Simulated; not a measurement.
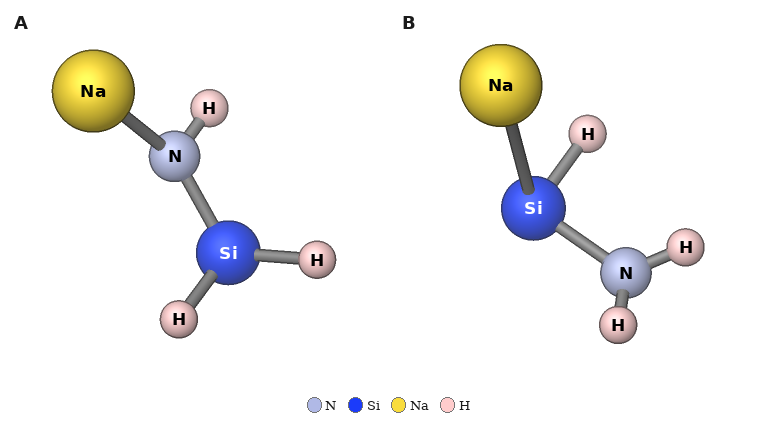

2 stationary structures of one formula. The species has charge −1 and is a spin singlet. Geometries: PBE-D4/def2-SVPD. Electronic energies: PBE-D4/def2-SVPD, without zero-point energy. No frequency run is at hand to confirm each as a minimum.

Question: Which is lowest in energy, and by how much?

Answer: B is lowest (C1); A lies 50.6 kJ/mol above it (C1).

Of two timed runs behind this (inputs of 6 atoms), the shorter took 19 s of wall time and the longer 23 s, on 2 threads of Intel Xeon Platinum 8259CL. The hosts were shared, and the program was a development build.
